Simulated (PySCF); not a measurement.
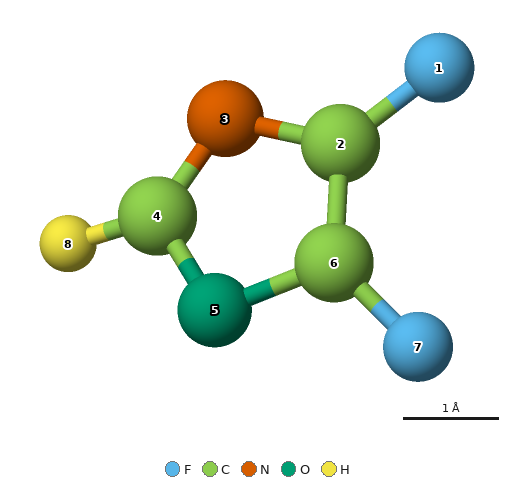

Figure 1. The structure (ball-and-stick view, seen at a tilt; atoms are numbered from 1 in the order of the input).

## Run report: C3HF2NO, NMR shielding calculation

System: C3HF2NO, SMILES Fc1ncoc1F.
Method: GIAO PBE0/pcSseg-1 NMR shielding, non-relativistic, gas phase (PySCF 2.14.0).

The geometry comes from this level: GFN2-xTB, MD frame at 250 fs, 300 K. It belongs to a series of runs on one base structure; here: MD frame at 250 fs, 300 K. Figures and captions count atoms from 1; the log counts them from 0 in places.

**Output**
```
coarse grid: 8200 points
cycle   1  E = -443.8701605241  dE =  1.664e+00  |g| = 7.226e-01  |ddm| = 2.807e+00
cycle   2  E = -443.7674372729  dE =  1.027e-01  |g| = 1.073e+00  |ddm| = 1.012e+00
cycle   3  E = -443.9594387879  dE = -1.920e-01  |g| = 6.336e-02  |ddm| = 6.513e-01
cycle   4  E = -443.9597955447  dE = -3.568e-04  |g| = 4.544e-02  |ddm| = 7.359e-02
cycle   5  E = -443.9602564252  dE = -4.609e-04  |g| = 6.504e-03  |ddm| = 3.666e-02
cycle   6  E = -443.9602640029  dE = -7.578e-06  |g| = 2.235e-03  |ddm| = 5.616e-03
final grid: 84408 points
cycle   7  E = -444.0214307104  dE = -2.199e-05  |g| = 9.231e-03  |ddm| = 1.791e-02
cycle   8  E = -444.0214068261  dE =  2.388e-05  |g| = 1.497e-02  |ddm| = 1.208e-02
cycle   9  E = -444.0214450225  dE = -3.820e-05  |g| = 1.452e-03  |ddm| = 7.867e-03
cycle  10  E = -444.0214454629  dE = -4.404e-07  |g| = 4.123e-04  |ddm| = 1.231e-03
cycle  11  E = -444.0214454974  dE = -3.444e-08  |g| = 9.367e-05  |ddm| = 3.469e-04
cycle  12  E = -444.0214454989  dE = -1.521e-09  |g| = 4.367e-05  |ddm| = 1.001e-04
cycle  13  E = -444.0214454993  dE = -4.201e-10  |g| = 1.054e-05  |ddm| = 4.135e-05
```

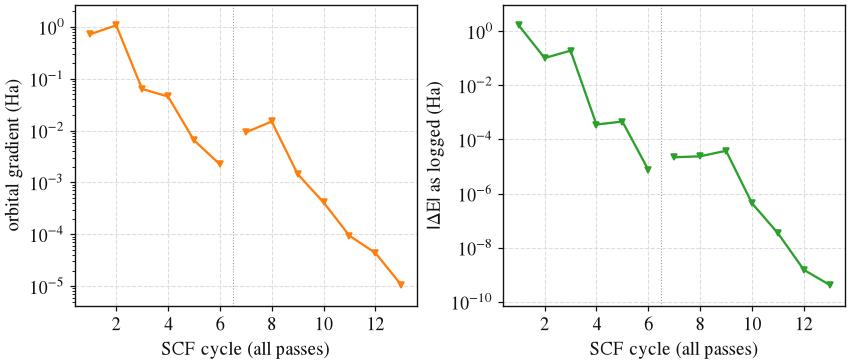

Figure 2. Convergence of the self-consistent field: orbital gradient and size of the energy change against the SCF cycle. The dotted line marks the change from a coarse to the final integration grid. The first 6 cycles use a coarse grid, the final grid takes over at cycle 7, and the field converges after 13 cycles in all.

```
converged SCF energy = -444.0214454993

GIAO shielding tensors (ppm)
atom      isotropic    diamagn.    paramagn.     s11        s22        s33       span
  0 F      333.037     469.687    -136.650    267.766    316.565    414.780    147.014
  1 C       41.023     253.509    -212.486      5.426     36.246     81.397     75.971
  2 N      -13.691     331.572    -345.263   -179.515    -61.939    200.381    379.897
  3 C       50.190     253.955    -203.765    -16.668     58.238    109.001    125.669
  4 O       13.700     399.679    -385.979    -98.586    -51.157    190.843    289.429
  5 C       28.501     253.310    -224.809     -9.077     24.336     70.243     79.320
  6 F      310.792     469.960    -159.168    265.940    283.156    383.279    117.339
  7 H       24.212      27.991      -3.779     19.476     24.214     28.947      9.471
```

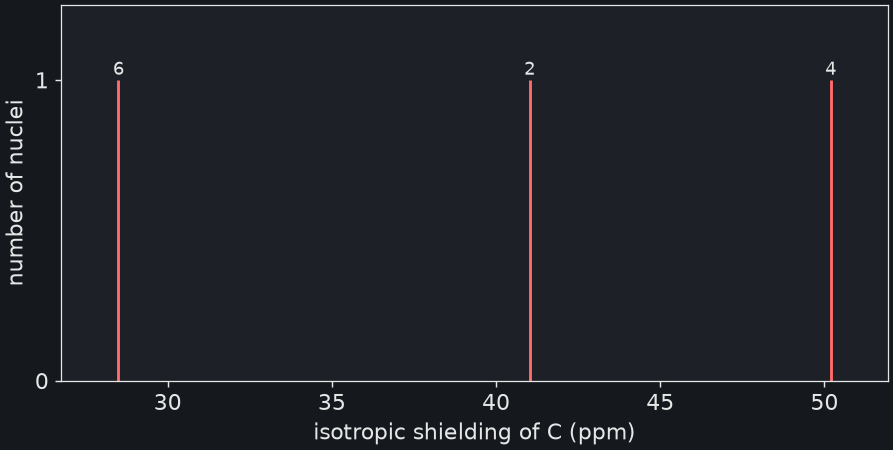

Figure 3. Isotropic shieldings of the carbon nuclei in this fixed geometry, labelled by atom number; shielding grows to the right, so chemical shift grows to the left. The least shielded is C6 (28.5 ppm), the most shielded C4 (50.2 ppm).

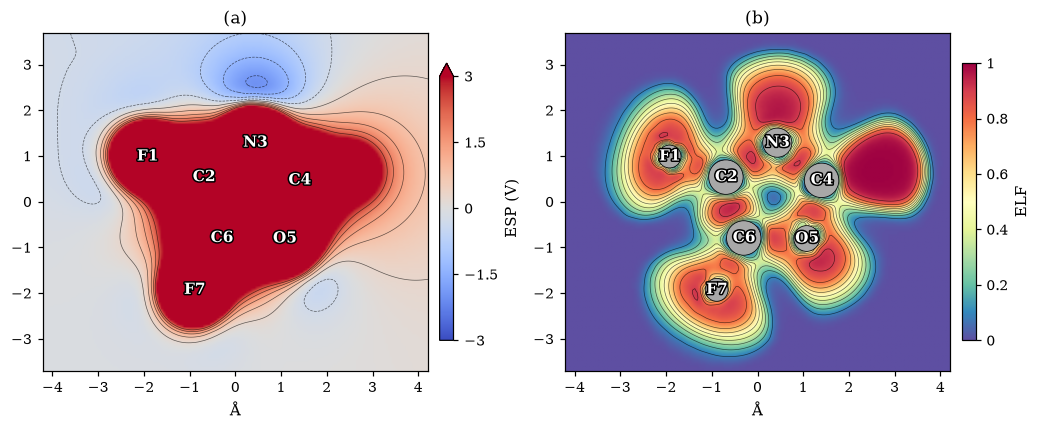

Figure 4. (a) electrostatic potential; (b) ELF on the plane of atoms N3, C4 and O5. Grey discs, where drawn, cover atomic cores. C–N (1.27 Å): the ELF peaks at about 0.90 between the atoms; a multiple bond by its length, whose ELF region spreads away from the axis. C–F (1.30 Å): the ELF peaks at about 0.85 between the atoms (a polar covalent bond). C–O (1.31 Å): the ELF peaks at about 0.90 between the atoms (a shared but strongly polarised pair).

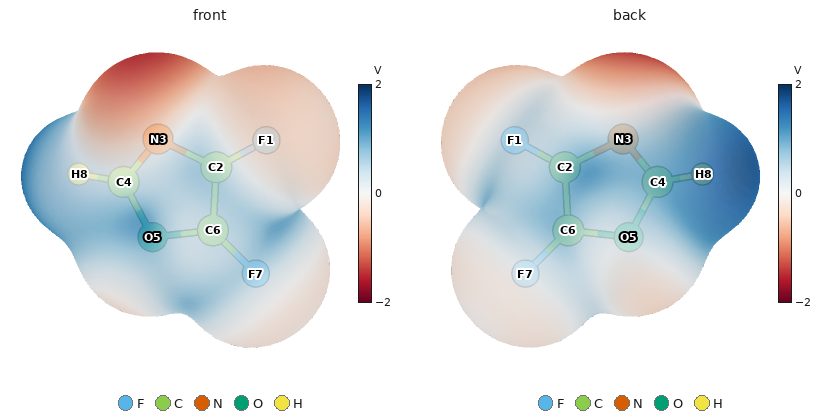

Figure 5. The molecular electrostatic potential painted on the density surface at 0.002 e/bohr³, seen at a tilt and from behind; the colour scale runs from red (negative) to blue (positive). A positive charge is drawn to the negative regions and a negative charge to the positive ones.

This output came from the following input.

**Input file**
```
{"job": {"kind": "nmr", "xc": "PBE0", "basis": "pcSseg-1", "pop": false}, "charge": 0, "multiplicity": 1}
F     -1.752600    -1.676400    -0.274000
C     -0.771500    -0.839300    -0.033000
N      0.523300    -1.170200     0.186300
C      1.131700    -0.070500     0.384400
O      0.405100     1.017100     0.272800
C     -0.874400     0.541500     0.067400
F     -1.740200     1.423800    -0.346700
H      2.219300     0.111200     0.328000
```

The first line tells a small driver script what to run in PySCF; the rest is the geometry in Å.

Launched with:
```bash
OMP_NUM_THREADS=1 python <driver script> task.json out
```

**Key numbers**

| quantity | value |
| --- | --- |
| outcome | converged |
| total energy | −444.021445 hartree |
| HOMO | −7.36 eV |
| LUMO | −0.84 eV |
| dipole moment | 1.74 D |
| isotropic shielding, F | 310.8 to 333.0 ppm |
| isotropic shielding, C | 28.5 to 50.2 ppm |
| isotropic shielding, N | −13.7 ppm |
| isotropic shielding, O | 13.7 ppm |
| isotropic shielding, H | 24.2 ppm |
| hardware | 1 CPU thread, shared host |
| wall time | 29 s |
| peak memory | 0.56 GiB |

Hardware used: one thread of Intel Xeon at 2.5 GHz. The machine was shared with other jobs.
